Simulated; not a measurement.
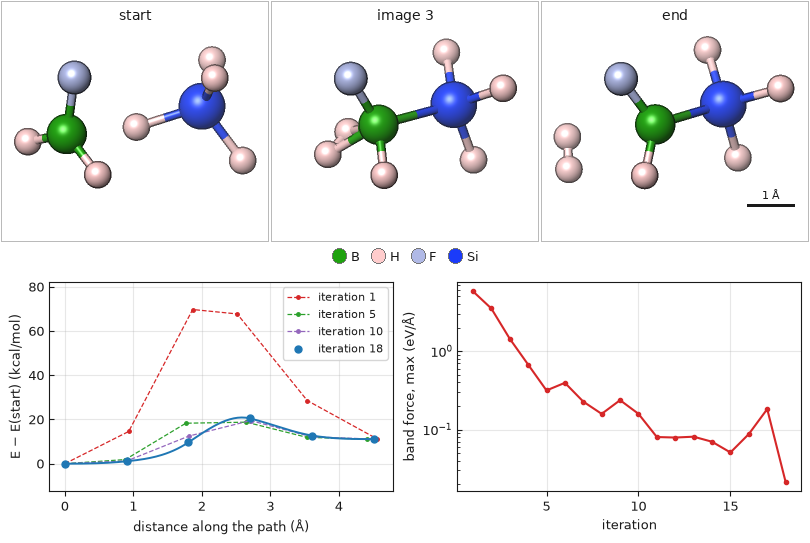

A search for the minimum-energy path of BSiH6F, made up at the start of BH2F and SiH₄ by the nudged elastic band. Images are numbered from 0 (start) to 5 (end). The plot follows the band through its iterations. The picture is a ball-and-stick view, seen from a free direction.

All numbers below come from RKS r2SCAN/6-31G* in the program. Settings: 4 movable images; no climbing image; force threshold 0.05 eV/Å; iteration limit 60; starting path through a guess of the saddle point.

> Did the band converge, and can the barrier be trusted?

The run is converged, with reservations. The band converged in 18 iterations. The largest component of the band force went from 5.8 to 0.021 eV/Å. No image climbed, so unless symmetry puts the highest image on the saddle point, the true maximum along this path can be higher. The first iteration put the highest image at 69.7 kcal/mol. The energy climbs by 20.5 kcal/mol to image 3 and then falls by 9.3 kcal/mol, so the end point sits at +11.1 kcal/mol.

Limits of the set-up: the start holds two separate molecules, 2.5 Å apart at their closest, whose relative position is a soft coordinate and is computed without a dispersion correction.

Cost: 3.6 min on 1 thread of Arm Neoverse V2, on a shared host, peak memory 0.12 GiB.
